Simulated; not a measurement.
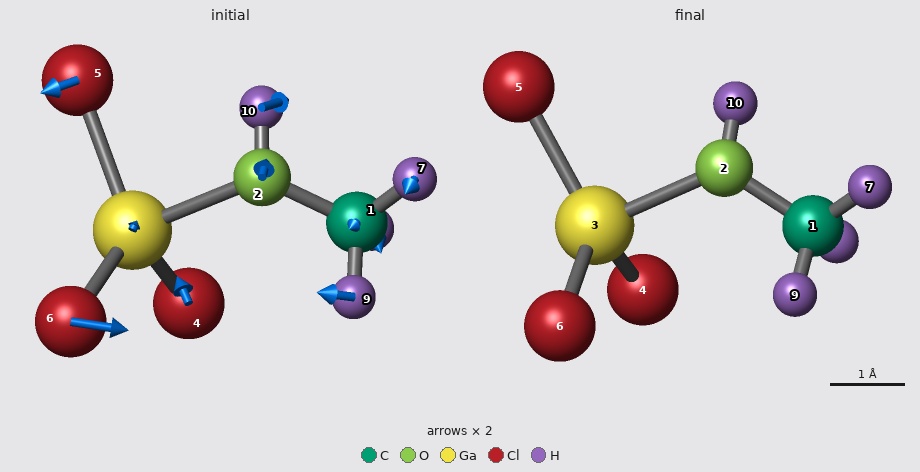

The structure of CH₄Cl₃GaO before (left) and after (right) a relaxation, at one scale. The blue arrows give the displacements, 2 times their true length.

A ball-and-stick model, seen face on.

The start comes from PBE-D4/def2-SVP.

Computed with RKS PBE0-D4/def2-TZVP.

Input file:
```yaml
crystal:
  periodic: [false, false, false]
  atoms:
    - {symbol: C, position_ang: [0.392587, -1.252846, 0.723503]}
    - {symbol: O, position_ang: [0.722012, 0.059177, 0.216500]}
    - {symbol: Ga, position_ang: [-0.691114, 1.320975, -0.631068]}
    - {symbol: Cl, position_ang: [-2.163488, -0.120598, -1.319892]}
    - {symbol: Cl, position_ang: [0.755611, 2.011274, -2.113989]}
    - {symbol: Cl, position_ang: [-1.255285, 2.622863, 0.993740]}
    - {symbol: H, position_ang: [1.316497, -1.748647, 1.078152]}
    - {symbol: H, position_ang: [-0.120640, -1.863933, -0.045355]}
    - {symbol: H, position_ang: [-0.288928, -1.096100, 1.578764]}
    - {symbol: H, position_ang: [1.415949, 0.016736, -0.477554]}
basis:
  gaussian: {orbitals: def2-TZVP}
hamiltonian: {xc: pbe0, dispersion: d4}
relax: {f_tol: 0.005, max_steps: 150}
```

Run as
```bash
dft run in.yaml --threads 4 --pin off --events-out ev --progress --plain --max-ram 11315MiB
```

### What changed between the two?

The largest move after the best rigid fit is that of Cl6, 0.40 Å. By element the largest moves are Cl 0.40 Å, H 0.34 Å, O 0.21 Å, C 0.10 Å, Ga 0.08 Å. Some distances before and after: Ga3–Cl5 2.184 → 2.147 Å, O2–Ga3 2.075 → 2.042 Å, Ga3–Cl4 2.173 → 2.151 Å, O2–H10 0.982 → 0.964 Å. Bond angles that change, for instance: Ga3–O2–H10 102.6° → 110.4°, O2–Ga3–Cl5 91.1° → 95.8°, O2–Ga3–Cl6 103.7° → 100.7°. Among other motions, groups turn about O2–Ga3 by about 20°. After 14 accepted moves (15 points after the start) the energy has fallen by 1.28 kcal/mol. Largest force component: 0.55 eV/Å at the start, 0.0049 eV/Å at the end. The line search rejected the trial step at point 6 of the run, counted from 0. Cost: 120 s on 4 threads of Arm Neoverse V1, on a shared host.
